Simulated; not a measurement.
## Single-point calculation, with input and output: Co

Co (P6₃/mmc, 2 atoms in the cell), set up with DFT, PBEsol, plane waves, norm-conserving potentials.

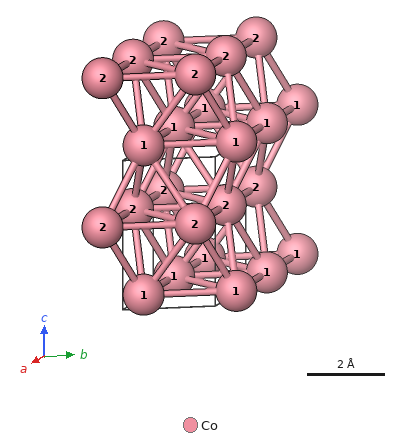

*The structure as given in the input (ball-and-stick view of the cell of the calculation, repeated 3 × 2 × 2, seen slightly off an axis; atoms are numbered from 1 in the order of the input). An atom can appear more than once, as a periodic image.*

Near neighbours in the periodic cell (some may lie outside the picture): Co has 12 Co at 2.44 to 2.46 Å.

**Input**
```yaml
crystal:
  lattice:
    - [2.4570615427, 0.0, 0.0]
    - [-1.2285307714, 2.1278777147, 0.0]
    - [0.0, 0.0, 3.9691536222]
  atoms:
    - { symbol: Co, position: [0.3333333333, 0.6666666667, 0.25], spin: 1.7 }
    - { symbol: Co, position: [0.6666666667, 0.3333333333, 0.75], spin: 1.7 }
magnetization:
  spin_polarized: true
kpoints:
  mp_grid: { grid: [20, 20, 11] }
scf:
  occupations: { method: fermi_dirac, width: 0.05 }
  n_extra_bands: 1
hamiltonian:
  xc: pbesol
  pseudopotentials: { kind: nc }
output:
  forces: true
  stress: true
  eigenvalues: true
```

Machine: 1 thread of Arm Neoverse V1, 112 GiB of memory available, shared host.

Launch command:
```bash
dft run input.yaml --threads 1 --pin off --max-ram 3072MiB --backend cpu --events-out ev --progress --plain --runs-dir out
```

**Output**
```
Error: inconsistent input (scf.n_extra_bands): n_bands = 18 cannot host the net starting moment |Σ_I m_I| = 3.4000 μB: with N_el = 34 the majority spin channel must hold (N_el + |M|)/2 = 18.7000 electrons at no more than one per band — at least 19 bands (18 bands cap the reachable moment at 2·n_bands − N_el = 2.0000 μB); raise scf.n_extra_bands until at least 19 bands are solved (omitted, it auto-derives to 23) or lower the seeds (crystal.atoms[].spin / magnetization.per_species / magnetization.initial_magnetization)
```

**Outcome**

| quantity | value |
| --- | --- |
| outcome | refused by the program |
| space group (tolerance 0.01 Å) | P6₃/mmc (194) |

**What went wrong**

Settings chosen away from the usual ones: scf.n_extra_bands = 1. The program refused the input: “inconsistent input (scf.n_extra_bands): n_bands = 18 cannot host the net starting moment |Σ_I m_I| = 3.4000 μB: with N_el = 34 the majority spin channel must hold (N_el + |M|)/2 = 18.7000 electrons at no more than one per band — at least 19 bands (18 bands cap the reachable moment at 2·n_bands − N_el = 2.0000 μB) …”

The run behind this (2 atoms in its input) lasted 0.04 s of wall time on one thread of Arm Neoverse V1. The machine was shared, and the program was a development build.
